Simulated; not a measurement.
## Run report: C₂H₂AlF₂, geometry relaxation

C₂H₂AlF₂, multiplicity 2, computed with r2SCAN/def2-SVP, UKS.

Figures and captions count atoms from 1; the log counts them from 0 in places.

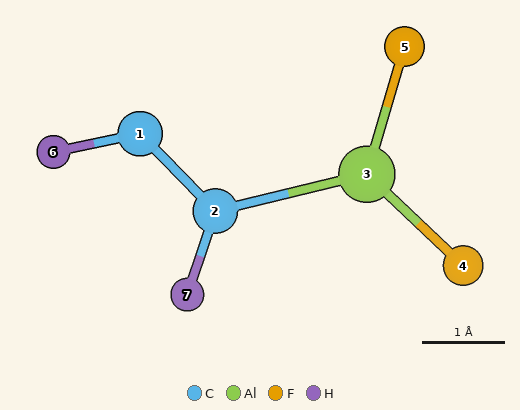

The starting structure (ball-and-stick view, seen on its broad side; atoms are numbered from 1 in the order of the input). Sticks mark near contacts.

### Input
```yaml
crystal:
  periodic: [false, false, false]
  atoms:
    - {symbol: C, position_ang: [0.445300, 0.001300, 1.323800]}
    - {symbol: C, position_ang: [-0.228200, -0.569400, 0.322600]}
    - {symbol: Al, position_ang: [-0.280600, 0.251400, -1.407900]}
    - {symbol: F, position_ang: [-1.090500, -0.401900, -2.677800]}
    - {symbol: F, position_ang: [0.509600, 1.669800, -1.660300]}
    - {symbol: H, position_ang: [0.494600, -0.438800, 2.317600]}
    - {symbol: H, position_ang: [-0.739400, -1.508200, 0.528100]}
basis:
  gaussian:
    orbitals: def2-SVP
hamiltonian:
  xc: {name: r2SCAN}
magnetization:
  spin_polarized: true
  initial_magnetization: 1
relax: {}
```

Run on 1 thread of Arm Neoverse V1, 24 GiB of memory available, shared host.

Run as:
```bash
dft run molecule.yaml --threads 1 --pin off --max-ram 3480MiB --events-out events.jsonl --progress --plain --runs-dir runs
```

### The program's output
```
The last accepted step is kept in runs//last_step.txt (removed where the run ends without a failure and the disk answers)
Functional definition: r2SCAN
  name "r2SCAN"
  parameter k0 = 0.174
  parameter k1 = 0.065
  parameter a1 = 4.9479
  exchange = r2scan_x(k0 = k0, k1 = k1, a1 = a1)
  correlation = r2scan_c
921 factors; their error is unknown
mean field evaluation 1: about -14118.2452 eV, gradient 4.4e1 eV
mean field evaluation 2: about -14108.3508 eV, gradient 6.9e1 eV
mean field evaluation 4: about -14126.2740 eV, gradient 2.6e0 eV
mean field evaluation 8: about -14126.3181 eV, gradient 2.0e-1 eV
mean field evaluation 16: about -14126.2649 eV, gradient 2.7e-3 eV
mean field -14126.26494444 eV, -519.1306615820 hartree, gradient 6.6e-5 eV, S^2 0.769261; 0 other end points of the search recorded, 0 dependent functions left out
the calculation of the forces begins
reference -14126.26495845 eV, -519.1306620968 hartree; 23, 22 occupied and 61, 62 virtual orbitals, 921 factors
relax step   1: F+E_penalty+E_count = -14126.26494444 eV  Δ(F+E_penalty+E_count) = +0.000e0 eV  max|allowed force component| = 1.214e0 eV/Å  Δτ_max = 0.0000 Å  (35 SCF iters, accepted)
these checks for a lower state are left out or cut short: starts, cluster_reference, orbital_swaps, neighbouring_geometries, increment
921 factors; their error is unknown
mean field -14126.36368957 eV, -519.1342903984 hartree, gradient 1.8e-5 eV, S^2 0.767281; 0 other end points of the search recorded, 0 dependent functions left out
the calculation of the forces begins
reference -14126.36370363 eV, -519.1342909152 hartree; 23, 22 occupied and 61, 62 virtual orbitals, 921 factors
relax step   2: F+E_penalty+E_count = -14126.36368957 eV  Δ(F+E_penalty+E_count) = -9.875e-2 eV  max|allowed force component| = 7.538e-1 eV/Å  Δτ_max = 0.0794 Å  (42 SCF iters, accepted)
these checks for a lower state are left out or cut short: starts, cluster_reference, orbital_swaps, neighbouring_geometries, increment
921 factors; their error is unknown
mean field evaluation 32: about -14126.4101 eV, gradient 2.9e-4 eV
mean field -14126.41014454 eV, -519.1359975870 hartree, gradient 1.3e-5 eV, S^2 0.765377; 0 other end points of the search recorded, 0 dependent functions left out
the calculation of the forces begins
reference -14126.41015862 eV, -519.1359981047 hartree; 23, 22 occupied and 61, 62 virtual orbitals, 921 factors
relax step   3: F+E_penalty+E_count = -14126.41014454 eV  Δ(F+E_penalty+E_count) = -4.645e-2 eV  max|allowed force component| = 4.427e-1 eV/Å  Δτ_max = 0.1184 Å  (40 SCF iters, accepted)
these checks for a lower state are left out or cut short: starts, cluster_reference, orbital_swaps, neighbouring_geometries, increment
921 factors; their error is unknown
mean field -14126.41509084 eV, -519.1361793604 hartree, gradient 1.8e-5 eV, S^2 0.765310; 0 other end points of the search recorded, 0 dependent functions left out
the calculation of the forces begins
reference -14126.41510491 eV, -519.1361798775 hartree; 23, 22 occupied and 61, 62 virtual orbitals, 921 factors
relax step   4: F+E_penalty+E_count = -14126.41509084 eV  Δ(F+E_penalty+E_count) = -4.946e-3 eV  max|allowed force component| = 1.455e-1 eV/Å  Δτ_max = 0.0290 Å  (39 SCF iters, accepted)
these checks for a lower state are left out or cut short: starts, cluster_reference, orbital_swaps, neighbouring_geometries, increment
921 factors; their error is unknown
mean field -14126.41600641 eV, -519.1362130068 hartree, gradient 1.8e-5 eV, S^2 0.765099; 0 other end points of the search recorded, 0 dependent functions left out
the calculation of the forces begins
reference -14126.41602047 eV, -519.1362135235 hartree; 23, 22 occupied and 61, 62 virtual orbitals, 921 factors
relax step   5: F+E_penalty+E_count = -14126.41600641 eV  Δ(F+E_penalty+E_count) = -9.156e-4 eV  max|allowed force component| = 3.427e-2 eV/Å  Δτ_max = 0.0249 Å  (39 SCF iters, accepted)
these checks for a lower state are left out or cut short: starts, cluster_reference, orbital_swaps, neighbouring_geometries, increment
921 factors; their error is unknown
mean field -14126.41582679 eV, -519.1362064059 hartree, gradient 1.7e-5 eV, S^2 0.764980; 0 other end points of the search recorded, 0 dependent functions left out
the calculation of the forces begins
reference -14126.41584084 eV, -519.1362069223 hartree; 23, 22 occupied and 61, 62 virtual orbitals, 921 factors
relax step   6: F+E_penalty+E_count = -14126.41582679 eV  Δ(F+E_penalty+E_count) = +1.796e-4 eV  max|allowed force component| = 7.720e-2 eV/Å  Δτ_max = 0.0215 Å  (39 SCF iters, rejected (line search))
these checks for a lower state are left out or cut short: starts, cluster_reference, orbital_swaps, neighbouring_geometries, increment
921 factors; their error is unknown
mean field -14126.41631037 eV, -519.1362241774 hartree, gradient 1.6e-5 eV, S^2 0.765062; 0 other end points of the search recorded, 0 dependent functions left out
the calculation of the forces begins
reference -14126.41632443 eV, -519.1362246939 hartree; 23, 22 occupied and 61, 62 virtual orbitals, 921 factors
relax step   7: F+E_penalty+E_count = -14126.41631037 eV  Δ(F+E_penalty+E_count) = -3.040e-4 eV  max|allowed force component| = 2.026e-2 eV/Å  Δτ_max = 0.0107 Å  (39 SCF iters, accepted)
these checks for a lower state are left out or cut short: starts, cluster_reference, orbital_swaps, neighbouring_geometries, increment
921 factors; their error is unknown
mean field evaluation 64: about -14126.4645 eV, gradient 3.5e-1 eV
mean field -14126.41638979 eV, -519.1362270958 hartree, gradient 1.6e-5 eV, S^2 0.765031; 0 other end points of the search recorded, 0 dependent functions left out
the calculation of the forces begins
reference -14126.41640384 eV, -519.1362276123 hartree; 23, 22 occupied and 61, 62 virtual orbitals, 921 factors
relax step   8: F+E_penalty+E_count = -14126.41638979 eV  Δ(F+E_penalty+E_count) = -7.942e-5 eV  max|allowed force component| = 8.812e-3 eV/Å  Δτ_max = 0.0090 Å  (41 SCF iters, accepted)
```

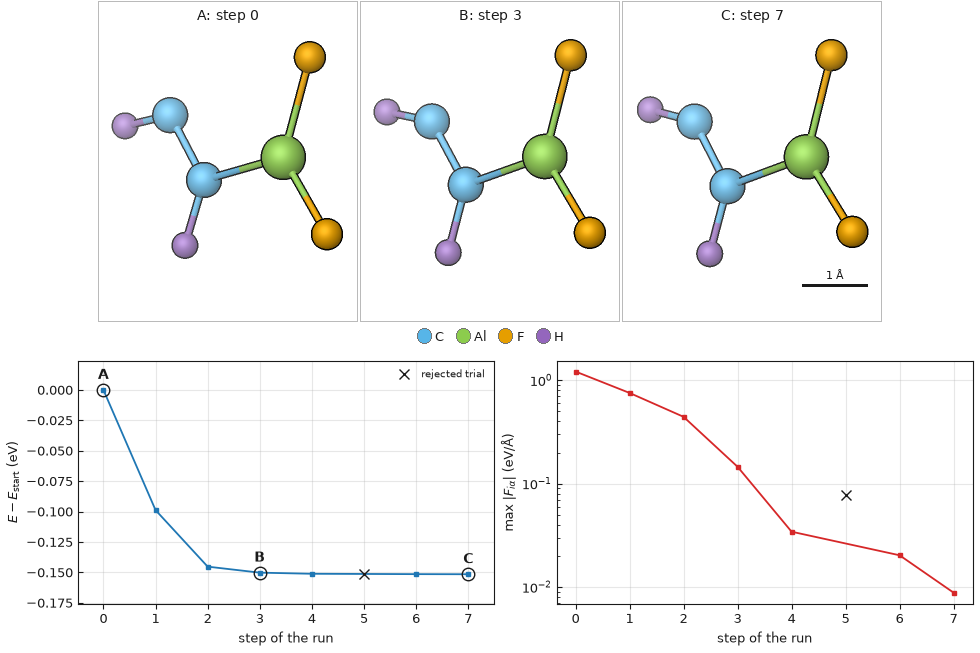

Frames of the relaxation (ball-and-stick view, seen at a tilt) above the curves, on which the letters mark them (the first geometry is step 0 here and step 1 in the log).

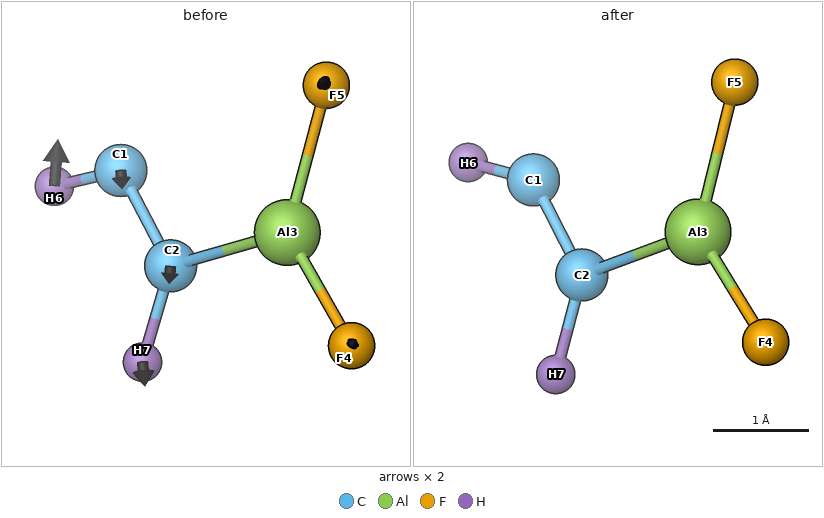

Before (left) and after (right) the relaxation, at one scale (ball-and-stick view, seen at a tilt). The black arrows give the displacements, magnified 2 times. The largest move after the best rigid fit is that of H6, 0.25 Å. By element the largest moves are H 0.25 Å, C 0.10 Å, F 0.07 Å, Al 0.02 Å. Among the contacts that change: C2–H7 1.089 → 1.109 Å, C1–C2 1.335 → 1.317 Å, Al3–F4 1.642 → 1.657 Å, C2–Al3 1.916 → 1.924 Å. Among the angles that change: C2–C1–H6 122.3° → 140.1°, C1–C2–Al3 120.5° → 116.8°, C1–C2–H7 117.7° → 120.6°. The energy falls by 0.151 eV in 7 geometry steps. Largest force component: 1.2 eV/Å at the start, 0.0088 eV/Å at the end. The line search rejected the trial step at point 5 (counted from 0) and went back. (Atoms are counted from 1 in the order of the input.)

```
921 factors; their error is unknown
mean field -14126.41638979 eV, -519.1362270958 hartree, gradient 1.9e-5 eV, S^2 0.765031; 1 other end points of the search recorded, 0 dependent functions left out
the calculation of the forces begins
reference -14126.41640384 eV, -519.1362276123 hartree; 23, 22 occupied and 61, 62 virtual orbitals, 921 factors
Total energy: -14126.41640384 eV, -519.1362276123 hartree
Atom 0 at     0.387789    -0.075569     1.291801 Å, force    -0.001513     0.001010    -0.004618 eV/Å
Atom 1 at    -0.280364    -0.649949     0.312941 Å, force    -0.000548    -0.003087     0.008812 eV/Å
Atom 2 at    -0.273906     0.251295    -1.386651 Å, force    -0.000254     0.001035    -0.007682 eV/Å
Atom 3 at    -1.074188    -0.362572    -2.701437 Å, force     0.000764     0.001391     0.001046 eV/Å
Atom 4 at     0.536008     1.679483    -1.597052 Å, force    -0.000319    -0.000238     0.000348 eV/Å
Atom 5 at     0.630933    -0.231733     2.346954 Å, force     0.001120    -0.000908     0.003085 eV/Å
Atom 6 at    -0.815472    -1.606755     0.479545 Å, force     0.000750     0.000797    -0.000992 eV/Å
Dipole moment:    -0.025501    -0.281985     0.460464 e Å
```

### Trajectory as extended XYZ (Å, eV, eV/Å), 8 frames, from step=1 to step=8
```
7
Properties=species:S:1:pos:R:3:forces:R:3 step=1 energy=-14126.26494
C     0.4453    0.0013    1.3238   -0.9759  -1.2137  -0.7110
C    -0.2282   -0.5694    0.3226    0.7008   1.1438  -0.0095
Al   -0.2806    0.2514   -1.4079    0.0959  -0.0251   0.3465
F    -1.0905   -0.4019   -2.6778   -0.2473  -0.2123  -0.3634
F     0.5096    1.6698   -1.6603    0.1917   0.3664  -0.1039
H     0.4946   -0.4388    2.3176    0.5028   0.4535   0.6947
H    -0.7394   -1.5082    0.5281   -0.2681  -0.5126   0.1466
7
Properties=species:S:1:pos:R:3:forces:R:3 step=2 energy=-14126.36369
C     0.4244   -0.0308    1.3207   -0.4555  -0.7538   0.0240
C    -0.2403   -0.5852    0.3153    0.2978   0.4634   0.0408
Al   -0.2783    0.2572   -1.4117    0.0743  -0.0118   0.2528
F    -1.0897   -0.3943   -2.6899   -0.1354  -0.1171  -0.1969
F     0.5160    1.6804   -1.6610    0.0961   0.1884  -0.0609
H     0.5393   -0.3877    2.3586    0.2343   0.4102  -0.0549
H    -0.7605   -1.5353    0.5142   -0.1117  -0.1793  -0.0049
7
Properties=species:S:1:pos:R:3:forces:R:3 step=3 energy=-14126.41014
C     0.3952   -0.0747    1.3130    0.1014  -0.0638   0.4427
C    -0.2629   -0.6197    0.3102   -0.0524  -0.1066   0.0348
Al   -0.2725    0.2607   -1.4015    0.0207   0.0202   0.0323
F    -1.0845   -0.3825   -2.6948    0.0065   0.0072   0.0040
F     0.5282    1.6903   -1.6418   -0.0156  -0.0259  -0.0017
H     0.6048   -0.2913    2.3797   -0.0656   0.1221  -0.4405
H    -0.7975   -1.5786    0.4813    0.0052   0.0468  -0.0717
7
Properties=species:S:1:pos:R:3:forces:R:3 step=4 energy=-14126.41509
C     0.3915   -0.0779    1.3099    0.0249  -0.0148   0.0996
C    -0.2692   -0.6299    0.3122   -0.0162  -0.0506   0.0591
Al   -0.2730    0.2590   -1.3943    0.0167   0.0121   0.0029
F    -1.0804   -0.3784   -2.6938    0.0063   0.0103   0.0086
F     0.5311    1.6873   -1.6287   -0.0118  -0.0154   0.0017
H     0.6170   -0.2676    2.3683   -0.0272   0.0336  -0.1455
H    -0.8063   -1.5883    0.4725    0.0073   0.0247  -0.0264
7
Properties=species:S:1:pos:R:3:forces:R:3 step=5 energy=-14126.41601
C     0.3901   -0.0786    1.3014    0.0073   0.0184  -0.0145
C    -0.2727   -0.6420    0.3129   -0.0034  -0.0303  -0.0046
Al   -0.2662    0.2520   -1.3909   -0.0343   0.0220   0.0065
F    -1.0812   -0.3690   -2.6935    0.0155  -0.0009  -0.0014
F     0.5318    1.6852   -1.6133    0.0103  -0.0110  -0.0006
H     0.6217   -0.2459    2.3571    0.0033  -0.0008   0.0159
H    -0.8127   -1.5976    0.4725    0.0011   0.0026  -0.0012
7
Properties=species:S:1:pos:R:3:forces:R:3 step=6 energy=-14126.41583 accepted=F
C     0.3867   -0.0767    1.2942   -0.0180   0.0260  -0.0603
C    -0.2839   -0.6473    0.3156   -0.0150   0.0085  -0.0234
Al   -0.2816    0.2579   -1.3825    0.0424  -0.0369  -0.0310
F    -1.0688   -0.3678   -2.7000   -0.0111   0.0160   0.0128
F     0.5388    1.6789   -1.6011   -0.0168   0.0102   0.0099
H     0.6350   -0.2335    2.3457    0.0223  -0.0185   0.0772
H    -0.8153   -1.6073    0.4741   -0.0039  -0.0053   0.0147
7
Properties=species:S:1:pos:R:3:forces:R:3 step=7 energy=-14126.41631
C     0.3891   -0.0768    1.2955    0.0016   0.0086  -0.0080
C    -0.2768   -0.6463    0.3123   -0.0035  -0.0203   0.0179
Al   -0.2709    0.2518   -1.3882   -0.0115   0.0130  -0.0125
F    -1.0770   -0.3658   -2.6977    0.0052   0.0008  -0.0019
F     0.5342    1.6819   -1.6038    0.0037  -0.0035  -0.0002
H     0.6264   -0.2384    2.3510    0.0037  -0.0002   0.0086
H    -0.8142   -1.6023    0.4770    0.0009   0.0015  -0.0039
7
Properties=species:S:1:pos:R:3:forces:R:3 step=8 energy=-14126.41639
C     0.3878   -0.0756    1.2918   -0.0015   0.0010  -0.0046
C    -0.2804   -0.6499    0.3129   -0.0005  -0.0031   0.0088
Al   -0.2739    0.2513   -1.3867   -0.0003   0.0010  -0.0077
F    -1.0742   -0.3626   -2.7014    0.0008   0.0014   0.0010
F     0.5360    1.6795   -1.5971   -0.0003  -0.0002   0.0003
H     0.6309   -0.2317    2.3470    0.0011  -0.0009   0.0031
H    -0.8155   -1.6068    0.4795    0.0008   0.0008  -0.0010
```

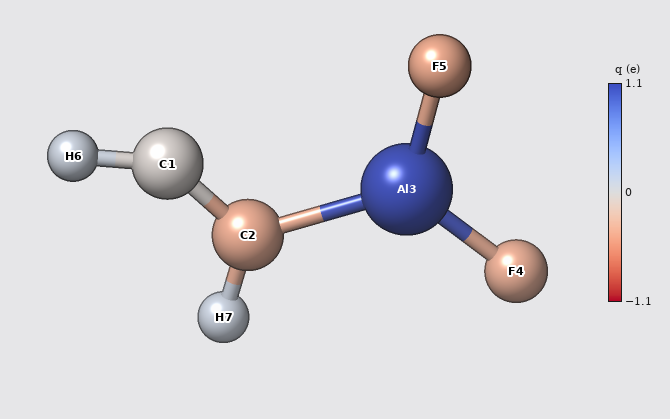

Mulliken charges, as the colour of each atom (ball-and-stick view, seen at a tilt; atoms are numbered from 1 in the order of the input). By element: C −0.41 to −0.04, Al +1.09, F −0.41 to −0.40 and H +0.08 to +0.10 e.

### Key numbers

```csv
quantity,value
outcome,converged
total energy,−519.136228 hartree
basis functions,84
largest force,0.009 eV/Å
⟨S²⟩,0.765
SCF solution under orbital rotations,stable
dipole moment,2.60 D
wall time,96 s
peak memory,0.22 GiB
```
